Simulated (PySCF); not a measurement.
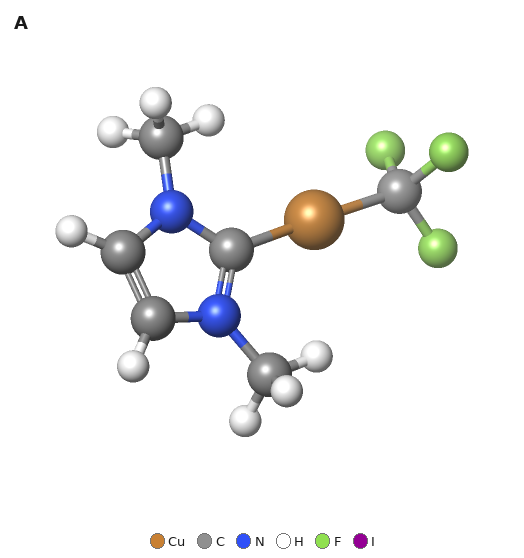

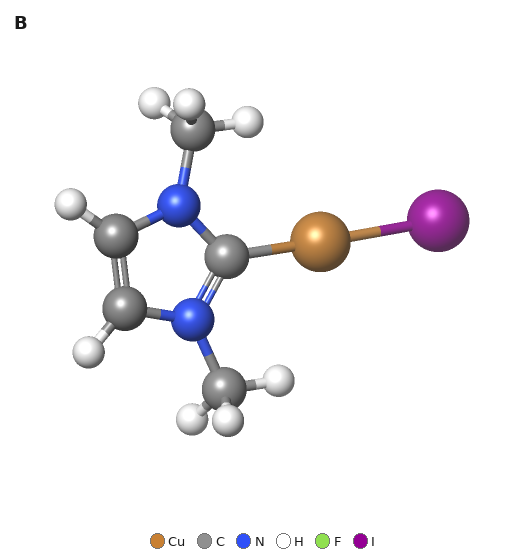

Two related species, optimised with PBE0-D3(BJ)/def2-SVP; properties computed with PySCF 2.14.0. Both: charge 0, singlet.

> Identify both.

A is Cu(IMe)(CF3), B is Cu(IMe)I.

Compare them. With ωB97X-D/def2-SVPD: dipole moment (D), HOMO–LUMO gap (eV), HOMO energy (Kohn–Sham orbital) (eV), lowest vertical singlet excitation (eV), mean static polarisability (bohr³). With PBE0-D3(BJ)/def2-SVP: mean Cu–C length (Å).

| quantity | A | B |
| --- | --- | --- |
| dipole moment (D) | 11.71 | 11.10 |
| HOMO–LUMO gap (eV) | 8.80 | 8.51 |
| HOMO energy (Kohn–Sham orbital) (eV) | −7.93 | −7.54 |
| lowest vertical singlet excitation (eV) | 4.41 | 4.77 |
| mean static polarisability (bohr³) | 110.2 | 137.5 |
| mean Cu–C length (Å) | 1.936 | 1.904 |

Each is one conformer, and no frequency run is at hand to confirm it as a minimum.

Time and hardware: 4 timed runs behind this (inputs of 17 to 20 atoms) took 3.2 to 7.9 min of wall time each, on one thread of Arm Neoverse V1 or Arm Neoverse V2. The hosts were shared with other jobs, which can slow a run.
